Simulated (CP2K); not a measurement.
# 3-methylpyridine: bond lengths and angles

3-methylpyridine (C₆H₇N), its geometry optimised with PBE in CP2K. Hydrogen atoms carry no label.

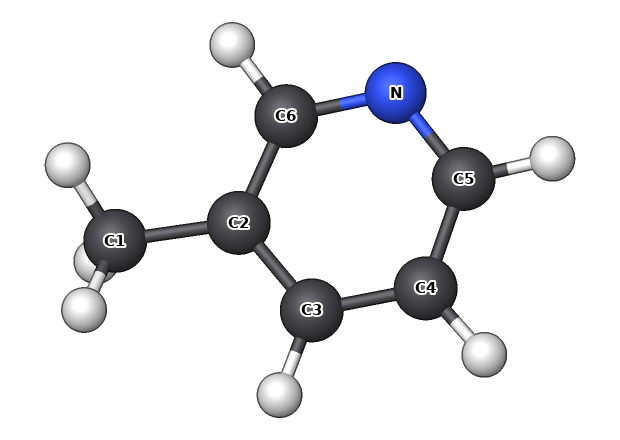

All atoms other than hydrogen lie in one plane, to within 0.01 Å. Among the bonds without hydrogen the shortest is an N–C bond with 1.343 Å, the longest a C–C bond with 1.505 Å.

| bond | length (Å) |
| --- | --- |
| C1–C2 | 1.505 |
| C2–C3 | 1.400 |
| C2–C6 | 1.404 |
| C3–C4 | 1.395 |
| C4–C5 | 1.398 |
| C5–N | 1.344 |
| N–C6 | 1.343 |

```
   angle  degrees
C1–C2–C3    122.4
C1–C2–C6    120.9
C3–C2–C6    116.8
C2–C3–C4    119.5
C3–C4–C5    118.7
 C4–C5–N    123.2
 C5–N–C6    116.9
 C2–C6–N    124.8
```

Cost of the run (CP2K, relaxation, PBE, C6H7N, 14 atoms, basis TZV2P-MOLOPT): 4.2 min of wall time on 2 threads of Arm Neoverse V2, shared host.
